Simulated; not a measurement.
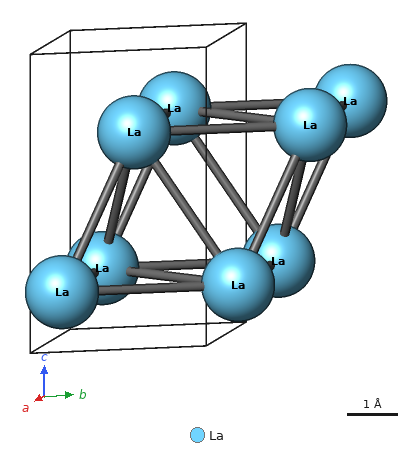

This is the input geometry for a relaxation of crystalline La (built on the hcp type). The picture is a ball-and-stick view of the cell of the calculation, repeated 2 × 2 × 1 with one cell outlined, seen slightly off an axis.

Case: volume 37.671 Å^3/atom.

Method: DFT HSE06, scalar-relativistic, plane waves, PAW.

Input file:
```yaml
crystal:
  lattice:
    - [3.7624911567, 0.0, 0.0]
    - [-1.8812455784, 3.2584129232, 0.0]
    - [0.0, 0.0, 6.1454022226]
  atoms:
    - { symbol: La, position: [0.3333333333, 0.6666666667, 0.75] }
    - { symbol: La, position: [0.6666666667, 0.3333333333, 0.25] }
basis:
  ecutwfc: 600
  ecutrho_ratio: 5
kpoints:
  mp_grid: { grid: [6, 6, 4] }
hamiltonian:
  xc: hse06
scf:
  occupations: { method: gaussian, width: 0.05 }
output:
  forces: true
  stress: true
  eigenvalues: true
relax:
  f_tol: 0.01
  max_steps: 40
  cell: { stress_tol: 0.1, fix: [volume] }
```

### Predict the outcome.

The atoms keep their places relative to the cell (all moves are under 0.005 Å). The drawn cell changes at constant volume: a = b 3.762 → 3.773 Å (+0.3 %), c 6.145 → 6.113 Å (−0.5 %). Some distances before and after: La1–La1 3.762 → 3.773 Å, La1–La2 3.763 → 3.753 Å. The space group stays P6_3/mmc (No. 194). The energy falls by 0.5 meV per atom in 1 accepted move (2 points after the start). All forces vanish by symmetry, so only the cell relaxes. Pressure: 1.11 GPa at the start and 1.12 GPa at the end. At 1 point the geometry stayed and the basis and grid were re-selected for the new cell (energy shift of less than 0.05 meV per atom at most each time).

Final geometry:

```xyz
2
Lattice="3.7726 0.0000 0.0000 -1.8863 3.2672 0.0000 0.0000 0.0000 6.1125" Properties=species:S:1:pos:R:3 pbc="T T T"
La    0.0000    2.1781    4.5844
La    1.8863    1.0891    1.5281
```

Run time: the HSE06 fixed-volume relaxation behind this (2 atoms in its input) took 3.1 min on 4 threads (processor not recorded). The program was a development build.
